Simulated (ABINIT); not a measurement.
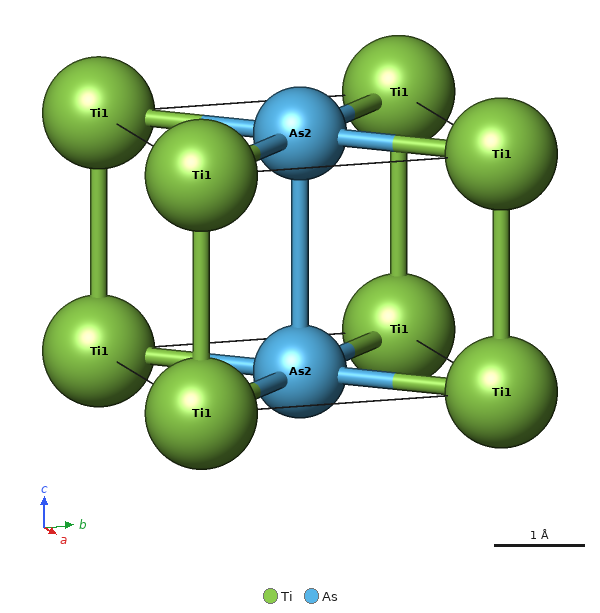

*The structure as given in the input (ball-and-stick view of the cell of the calculation, seen slightly off an axis; atoms are numbered from 1 in the order of the input). An atom can appear more than once, as a periodic image.*

**Elastic calculation of TiAs (part 1 of 3)**

The run: elastic calculation of TiAs (P4/mmm, 2 atoms in the cell). Method and program: Kohn-Sham DFT of a periodic cell, LDA, HGH LDA, no spin polarisation (ABINIT 10.8.3).

The structure was built on a prototype by a generator; it need not be a known phase.

**The input**
```
# Datasets
ndtset 2

# Pseudopotentials
pp_dirpath "./"
pseudos "Ti.hgh, As.hgh"

# Structure
acell 3*1.0 Angstrom
rprim
     3.5557361300     0.0000000000     0.0000000000
     0.0000000000     3.5557361300     0.0000000000
     0.0000000000     0.0000000000     2.7280019600
ntypat 2
znucl 22 33
natom 2
typat 1 2
chkprim 0
chksymtnons 0
tolsym 1.0e-6
xred
            0.0            0.0            0.0
            1/2            1/2            0.0

# Plane-wave basis
ecut 38.0
ecutsm 0.5

# k points
ngkpt 6 6 8
nshiftk 1
shiftk 0.5 0.5 0.5

# Exchange and correlation
ixc 7

# Bands and occupations
nband 13
occopt 3
tsmear 0.00183747

# SCF cycle
nstep 80

# Output
prteig 0
prtebands 0
prtwf 0
prtden 0
prtpot 0

# Dataset 1: ground state
kptopt1 1
tolvrs1 1.0e-15
prtwf1 1
tolwfr1 1.0e-14
nbdbuf1 4
nline1 6

# Dataset 2: response at q = 0 to atomic displacements, strain
rfphon2 1
rfstrs2 3
rfatpol2 1 2
rfdir2 1 1 1
getwfk2 1
kptopt2 2
nqpt2 1
qpt2 0.0 0.0 0.0
tolvrs2 1.0e-8
```

**File mrgddb.in**
```
merged_DDB
TiAs
2
runo_DS1_DDB
runo_DS2_DDB
```

**File anaddb.abi**
```
ddb_filepath "merged_DDB"
output_file "anaddb.abo"
outdata_prefix "ana"
asr 1
chneut 0
dipdip 0
dieflag 0
enunit 0
elaflag 5
instrflag 1
eivec 1
nph1l 1
qph1l 0.0 0.0 0.0 1.0
```

Launch command:
```bash
abinit run.abi > log 2>&1
mrgddb < mrgddb.in > mrgddb.log 2>&1
anaddb anaddb.abi > anaddb.log 2>&1
```

**The program's output**
```
.Version 10.8.3 of ABINIT
 DATASET    1 : space group P4/m m m (#123); Bravais tP (primitive tetrag.)
================================================================================
 Values of the parameters that define the memory need for DATASET  1.
     intxc =       0    ionmov =       0      iscf =       7    lmnmax =       6
     lnmax =       6     mgfft =      40  mpssoang =       3    mqgrid =    3001
     natom =       2  nloc_mem =       1    nspden =       1   nspinor =       1
    nsppol =       1      nsym =      16    n1xccc =       0    ntypat =       2
    occopt =       3   xclevel =       1
       mpw =        2616          nfft =       48000          nkpt =          24
================================================================================
================================================================================

 DATASET    2 : space group P4/m m m (#123); Bravais tP (primitive tetrag.)
================================================================================
 Values of the parameters that define the memory need for DATASET  2 (RF).
     intxc =       0      iscf =       7    lmnmax =       6     lnmax =       6
     mgfft =      40  mpssoang =       3    mqgrid =    3001     natom =       2
  nloc_mem =       1    nspden =       1   nspinor =       1    nsppol =       1
      nsym =      16    n1xccc =       0    ntypat =       2    occopt =       3
   xclevel =       1
      nfft =       48000          nkpt =         144
================================================================================
================================================================================

--------------------------------------------------------------------------------
------------- Echo of variables that govern the present computation ------------
--------------------------------------------------------------------------------
 -outvars: echo values of preprocessed input variables --------
            acell      1.8897261259E+00  1.8897261259E+00  1.8897261259E+00 Bohr
              amu      4.78800000E+01  7.49215900E+01
          chkprim           0
      chksymtnons           0
             ecut      3.80000000E+01 Hartree
           ecutsm      5.00000000E-01 Hartree
           getwfk1          0
           getwfk2          1
              ixc           7
           jdtset        1    2
                       outvar_i_n : Printing only first  50 k-points.
           kptopt1          1
           kptopt2          2
         kptrlatt        6    0    0      0    6    0      0    0    8
          kptrlen      4.03162048E+01
            natom           2
            nband1         13
            nband2         13
           nbdbuf1          4
           nbdbuf2          2
           ndtset           2
            ngfft          40      40      30
             nkpt1         24
             nkpt2        144
            nline1          6
            nline2          4
             nqpt1          0
             nqpt2          1
            nstep          80
             nsym          16
           ntypat           2
                       prtocc : prtvol=0, do not print more k-points.
           occopt           3
        optdriver1          0
        optdriver2          1
           prtden           0
        prtebands           0
           prteig           0
            prtwf1          1
            prtwf2          0
           rfphon1          0
           rfphon2          1
           rfstrs1          0
           rfstrs2          3
            rprim      3.5557361300E+00  0.0000000000E+00  0.0000000000E+00
                       0.0000000000E+00  3.5557361300E+00  0.0000000000E+00
                       0.0000000000E+00  0.0000000000E+00  2.7280019600E+00
           shiftk      5.00000000E-01  5.00000000E-01  5.00000000E-01
          spgroup         123
           tolsym      1.00000000E-06
           tolvrs1     1.00000000E-15
           tolvrs2     1.00000000E-08
           tolwfr1     1.00000000E-14
           tolwfr2     0.00000000E+00
           tsmear      1.83747000E-03 Hartree
            typat      1  2
                       outvars : Printing only first  50 k-points.
           xangst      0.0000000000E+00  0.0000000000E+00  0.0000000000E+00
                       1.7778680650E+00  1.7778680650E+00  0.0000000000E+00
            xcart      0.0000000000E+00  0.0000000000E+00  0.0000000000E+00
                       3.3596837308E+00  3.3596837308E+00  0.0000000000E+00
             xred      0.0000000000E+00  0.0000000000E+00  0.0000000000E+00
                       5.0000000000E-01  5.0000000000E-01  0.0000000000E+00
            znucl       22.00000   33.00000

================================================================================

 chkinp: Checking input parameters for consistency, jdtset=   1.

 chkinp: Checking input parameters for consistency, jdtset=   2.

================================================================================
== DATASET  1 ==================================================================

--- !DatasetInfo
iteration_state: {dtset: 1, }
dimensions: {natom: 2, nkpt: 24, mband: 13, nsppol: 1, nspinor: 1, nspden: 1, mpw: 2616, }
cutoff_energies: {ecut:  38.0, pawecutdg:  -1.0, }
electrons: {nelect:   9.00000000E+00, charge:   0.00000000E+00, occopt:   3.00000000E+00, tsmear:   1.83747000E-03, }
meta: {optdriver: 0, ionmov: 0, optcell: 0, iscf: 7, paral_kgb: 0, }
...

 Exchange-correlation functional for the present dataset will be:
  LDA: Perdew-Wang 92 LSD fit to Ceperley-Alder data - ixc=7
  J.P.Perdew and Y.Wang, PRB 45, 13244 (1992)

 Real(R)+Recip(G) space primitive vectors, cartesian coordinates (Bohr,Bohr^-1):
 R(1)=  6.7193675  0.0000000  0.0000000  G(1)=  0.1488235  0.0000000  0.0000000
 R(2)=  0.0000000  6.7193675  0.0000000  G(2)=  0.0000000  0.1488235  0.0000000
 R(3)=  0.0000000  0.0000000  5.1551766  G(3)=  0.0000000  0.0000000  0.1939798
 Unit cell volume ucvol=  2.3275570E+02 bohr^3
 Angles (23,13,12)=  9.00000000E+01  9.00000000E+01  9.00000000E+01 degrees

 getcut: wavevector=  0.0000  0.0000  0.0000  ngfft=  40  40  30
         ecut(hartree)=     38.000   => boxcut(ratio)=   2.09711

--- Pseudopotential description ------------------------------------------------
- pspini: atom type   1  psp file is ./Ti.hgh
  22.00000   4.00000     10605                znucl, zion, pspdat
    3    1    2    0      2001   0.00000      pspcod,pspxc,lmax,lloc,mmax,r2well

 pspatm : COMMENT -
  the projectors are not normalized,
  so that the KB energies are not consistent with
  definition in PRB44, 8503 (1991).
  However, this does not influence the results obtained hereafter.

- pspini: atom type   2  psp file is ./As.hgh
  33.00000   5.00000     10605                znucl, zion, pspdat
    3    1    2    0      2001   0.00000      pspcod,pspxc,lmax,lloc,mmax,r2well

 pspatm : COMMENT -
  the projectors are not normalized,
  so that the KB energies are not consistent with
  definition in PRB44, 8503 (1991).
  However, this does not influence the results obtained hereafter.

   1.93713116E+02                                ecore*ucvol(ha*bohr**3)
--------------------------------------------------------------------------------

================================================================================

--- !BeginCycle
iteration_state: {dtset: 1, }
solver: {iscf: 7, nstep: 80, nline: 6, wfoptalg: 0, }
tolerances: {tolwfr: 1.00E-14, tolvrs: 1.00E-15, }
...

     iter   Etot(hartree)      deltaE(h)  residm     vres2
 ETOT  1  -9.3096054898991    -9.310E+00 2.398E-02 3.327E+03
 ETOT  2  -9.2899784313264     1.963E-02 1.138E-04 4.184E+03
 ETOT  3  -9.9143389009034    -6.244E-01 9.115E-03 1.990E+02
 ETOT  4  -9.9525878888779    -3.825E-02 3.935E-04 1.121E+01
 ETOT  5  -9.9552989871393    -2.711E-03 5.962E-05 2.698E-02
 ETOT  6  -9.9552847187488     1.427E-05 3.547E-07 9.033E-02
 ETOT  7  -9.9553035530912    -1.883E-05 4.451E-07 3.311E-03
 ETOT  8  -9.9553042737464    -7.207E-07 1.211E-08 1.351E-06
 ETOT  9  -9.9553042738223    -7.589E-11 5.755E-12 1.042E-06
 ETOT 10  -9.9553042740540    -2.317E-10 4.037E-12 9.903E-10
 ETOT 11  -9.9553042740541    -9.770E-14 9.836E-15 5.267E-12
 ETOT 12  -9.9553042740542    -7.105E-14 9.843E-15 2.259E-14
 ETOT 13  -9.9553042740540     1.705E-13 9.910E-15 2.573E-16

 At SCF step   13  max residual=  9.91E-15 < tolwfr=  1.00E-14 AND vres2   =  2.57E-16 < tolvrs=  1.00E-15 =>converged.

 Cartesian components of stress tensor (hartree/bohr^3)
  sigma(1 1)=  6.35310629E-05  sigma(3 2)=  0.00000000E+00
  sigma(2 2)=  6.35310629E-05  sigma(3 1)=  0.00000000E+00
  sigma(3 3)= -1.95269672E-04  sigma(2 1)=  0.00000000E+00

--- !ResultsGS
iteration_state: {dtset: 1, }
comment   : Summary of ground state results
lattice_vectors:
- [  6.7193675,   0.0000000,   0.0000000, ]
- [  0.0000000,   6.7193675,   0.0000000, ]
- [  0.0000000,   0.0000000,   5.1551766, ]
lattice_lengths: [   6.71937,    6.71937,    5.15518, ]
lattice_angles: [ 90.000,  90.000,  90.000, ] # degrees, (23, 13, 12)
lattice_volume:   2.3275570E+02
convergence: {deltae:  1.705E-13, res2:  2.573E-16, residm:  9.910E-15, diffor: null, }
etotal    :  -9.95530427E+00
entropy   :   0.00000000E+00
fermie    :   2.45648655E-01
cartesian_stress_tensor: # hartree/bohr^3
- [  6.35310629E-05,   0.00000000E+00,   0.00000000E+00, ]
- [  0.00000000E+00,   6.35310629E-05,   0.00000000E+00, ]
- [  0.00000000E+00,   0.00000000E+00,  -1.95269672E-04, ]
pressure_GPa:   6.6891E-01
xred      :
- [  0.0000E+00,   0.0000E+00,   0.0000E+00, Ti]
- [  5.0000E-01,   5.0000E-01,   0.0000E+00, As]
cartesian_forces: # hartree/bohr
- [ -0.00000000E+00,  -0.00000000E+00,  -0.00000000E+00, ]
- [ -0.00000000E+00,  -0.00000000E+00,  -0.00000000E+00, ]
force_length_stats: {min:   0.00000000E+00, max:   0.00000000E+00, mean:   0.00000000E+00, }
...

 Integrated electronic density in atomic spheres:
 ------------------------------------------------
 Atom  Sphere_radius  Integrated_density
    1        2.00000          1.89422090
    2        2.00000          2.51117166
================================================================================

 ----iterations are completed or convergence reached----

 Mean square residual over all n,k,spin=   39.141E-16; max=  99.105E-16
 reduced coordinates (array xred) for    2 atoms
       0.000000000000      0.000000000000      0.000000000000
       0.500000000000      0.500000000000      0.000000000000
 rms dE/dt=  0.0000E+00; max dE/dt=  0.0000E+00; dE/dt below (all hartree)
    1       0.000000000000      0.000000000000      0.000000000000
    2       0.000000000000      0.000000000000      0.000000000000

 cartesian coordinates (angstrom) at end:
    1      0.00000000000000     0.00000000000000     0.00000000000000
    2      1.77786806500000     1.77786806500000     0.00000000000000

 cartesian forces (hartree/bohr) at end:
    1     -0.00000000000000    -0.00000000000000    -0.00000000000000
    2     -0.00000000000000    -0.00000000000000    -0.00000000000000
 frms,max,avg= 0.0000000E+00 0.0000000E+00   0.000E+00  0.000E+00  0.000E+00 h/b

 cartesian forces (eV/Angstrom) at end:
    1     -0.00000000000000    -0.00000000000000    -0.00000000000000
    2     -0.00000000000000    -0.00000000000000    -0.00000000000000
 frms,max,avg= 0.0000000E+00 0.0000000E+00   0.000E+00  0.000E+00  0.000E+00 e/A
 length scales=  1.889726125908  1.889726125908  1.889726125908 bohr
              =  1.000000000000  1.000000000000  1.000000000000 angstroms
 Fermi (or HOMO) energy (hartree) =   0.24565   Average Vxc (hartree)=  -0.37199
 Eigenvalues (hartree) for nkpt=  24  k points:
 kpt#   1, nband= 13, wtk=  0.02778, kpt=  0.0833  0.0833  0.0625 (reduced coord)
  -0.25722    0.14406    0.14593    0.18329    0.22614    0.26542    0.32664    0.33276
   0.39057    0.41370    0.58421    0.67867    0.69479
      occupation numbers for kpt#   1
   2.00000    2.00000    2.00000    2.00000    1.99995    0.00004    0.00000    0.00000
   0.00000    0.00000    0.00000    0.00000    0.00000
 prteigrs : prtvol=0 or 1, do not print more k-points.

--- !EnergyTerms
iteration_state     : {dtset: 1, }
comment             : Components of total free energy in Hartree
kinetic             :  8.63828805273421E+00
hartree             :  4.31065158764543E-01
xc                  : -2.86977872441021E+00
Ewald energy        : -1.18215452290515E+01
psp_core            :  8.32259379729825E-01
local_psp           : -2.46720576843184E+00
non_local_psp       : -2.69775350833921E+00
internal            : -9.95467063900419E+00
'-kT*entropy'       : -6.33635049830967E-04
total_energy        : -9.95530427405402E+00
total_energy_eV     : -2.70897629797549E+02
band_energy         :  5.90245376102431E-01
...

 Cartesian components of stress tensor (hartree/bohr^3)
  sigma(1 1)=  6.35310629E-05  sigma(3 2)=  0.00000000E+00
  sigma(2 2)=  6.35310629E-05  sigma(3 1)=  0.00000000E+00
  sigma(3 3)= -1.95269672E-04  sigma(2 1)=  0.00000000E+00

-Cartesian components of stress tensor (GPa)         [Pressure=  6.6891E-01 GPa]
- sigma(1 1)=  1.86914840E+00  sigma(3 2)=  0.00000000E+00
- sigma(2 2)=  1.86914840E+00  sigma(3 1)=  0.00000000E+00
- sigma(3 3)= -5.74503210E+00  sigma(2 1)=  0.00000000E+00

================================================================================
== DATASET  2 ==================================================================

--- !DatasetInfo
iteration_state: {dtset: 2, }
dimensions: {natom: 2, nkpt: 144, mband: 13, nsppol: 1, nspinor: 1, nspden: 1, mpw: 2616, }
cutoff_energies: {ecut:  38.0, pawecutdg:  -1.0, }
electrons: {nelect:   9.00000000E+00, charge:   0.00000000E+00, occopt:   3.00000000E+00, tsmear:   1.83747000E-03, }
meta: {optdriver: 1, rfphon: 1, rfstrs: 3, }
...

 mkfilename : getwfk/=0, take file _WFK from output of DATASET   1.

 Exchange-correlation functional for the present dataset will be:
  LDA: Perdew-Wang 92 LSD fit to Ceperley-Alder data - ixc=7
  J.P.Perdew and Y.Wang, PRB 45, 13244 (1992)

 Real(R)+Recip(G) space primitive vectors, cartesian coordinates (Bohr,Bohr^-1):
 R(1)=  6.7193675  0.0000000  0.0000000  G(1)=  0.1488235  0.0000000  0.0000000
 R(2)=  0.0000000  6.7193675  0.0000000  G(2)=  0.0000000  0.1488235  0.0000000
 R(3)=  0.0000000  0.0000000  5.1551766  G(3)=  0.0000000  0.0000000  0.1939798
 Unit cell volume ucvol=  2.3275570E+02 bohr^3
 Angles (23,13,12)=  9.00000000E+01  9.00000000E+01  9.00000000E+01 degrees
 setup1 : take into account q-point for computing boxcut.

 getcut: wavevector=  0.0000  0.0000  0.0000  ngfft=  40  40  30
         ecut(hartree)=     38.000   => boxcut(ratio)=   2.09711
--------------------------------------------------------------------------------

 symkchk : k-point set has full space-group symmetry.

 ==>  initialize data related to q vector <==

 The list of irreducible perturbations for this q vector is:
    1)    idir= 1    ipert=   1
    2)    idir= 3    ipert=   1
    3)    idir= 1    ipert=   2
    4)    idir= 3    ipert=   2
    5)    idir= 1    ipert=   5
    6)    idir= 2    ipert=   5
    7)    idir= 3    ipert=   5
    8)    idir= 1    ipert=   6
    9)    idir= 2    ipert=   6
   10)    idir= 3    ipert=   6

================================================================================

 The perturbation idir=   2  ipert=   1 is
 symmetric of a previously calculated perturbation.
 So, its SCF calculation is not needed.

 The perturbation idir=   2  ipert=   2 is
 symmetric of a previously calculated perturbation.
 So, its SCF calculation is not needed.

--------------------------------------------------------------------------------
 Perturbation wavevector (in red.coord.)   0.000000  0.000000  0.000000
 Perturbation : displacement of atom   1   along direction   1
 Found     4 symmetries that leave the perturbation invariant.
 symkpt : the number of k-points, thanks to the symmetries,
 is reduced to    36 .

--------------------------------------------------------------------------------

--------------------------------------------------------------------------------

 dfpt_looppert : total number of electrons, from k and k+q
  fully or partially occupied states are    9.000000E+00 and    9.000000E+00.
 Initialisation of the first-order wave-functions :
  ireadwf=   0
```

Run time: the LDA elastic-constant run behind this (2 atoms in its input) took 5.7 min (wall time) on one thread of Arm Neoverse V1. The host was shared, so the time is rough.
